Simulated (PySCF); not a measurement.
```xyz
21

C     3.4027    0.7495    0.1104
C     2.1163    0.0037    0.0826
C     1.9075   -1.3445   -0.2902
C     0.5613   -1.5348   -0.1468
N     0.0169   -0.3693    0.2791
Si   -1.6386    0.0345    0.7333
C    -1.8336    1.8841    0.3878
C    -2.7922   -1.0417   -0.3261
N     0.9766    0.5648    0.4209
H     3.8928    0.6958   -0.8607
H     4.0740    0.3191    0.8530
H     3.2135    1.7890    0.3620
H     2.6455   -2.0497   -0.6155
H    -0.0528   -2.3965   -0.3142
H    -1.7869   -0.2945    2.1601
H    -2.7699    2.2654    0.7826
H    -1.0204    2.4357    0.8476
H    -1.8095    2.0948   -0.6781
H    -3.8286   -0.7638   -0.1637
H    -2.5843   -0.9286   -1.3868
H    -2.6991   -2.0960   -0.0829
```

Geometry: GFN2-xTB.

Theory: PBE0/pcSseg-1, SCF density, gas phase, non-relativistic in PySCF.

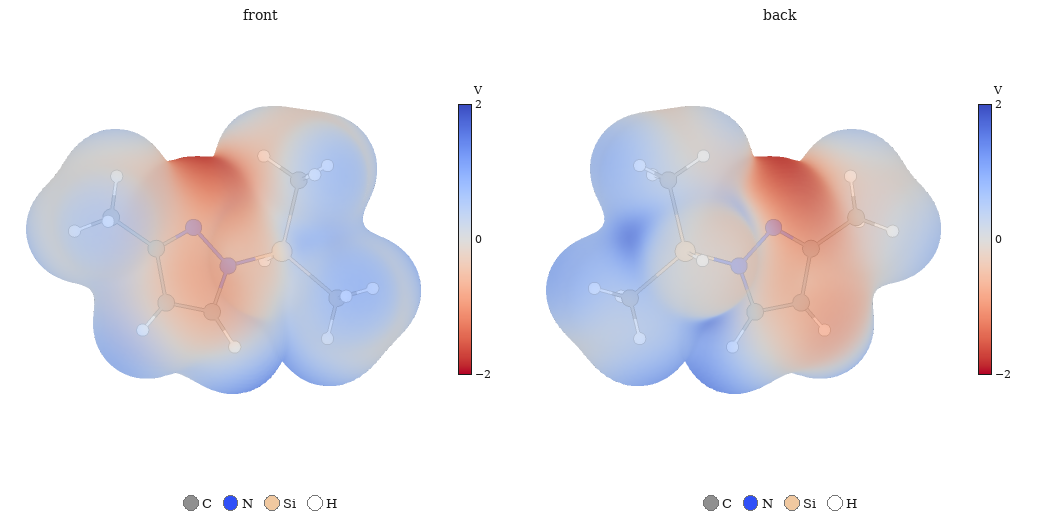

C6H12N2Si (SMILES Cc1ccn([SiH](C)C)n1). The molecular electrostatic potential painted on the density surface at 0.002 e/bohr³, seen from the front and from behind; red is negative and blue positive.

**Describe the electrostatic potential map.**

The most negative region (about −1.7 V) lies over N9, the most positive (about +1.2 V) over Si6 and H14. N9 is a likely acceptor of a hydrogen bond.

**What dipole moment does the calculation give?**

Its dipole moment is 1.78 D.

Run time: the PBE0/pcSseg-1 NMR shielding run behind this (21 atoms in its input) took 50 s on one thread (processor not recorded).
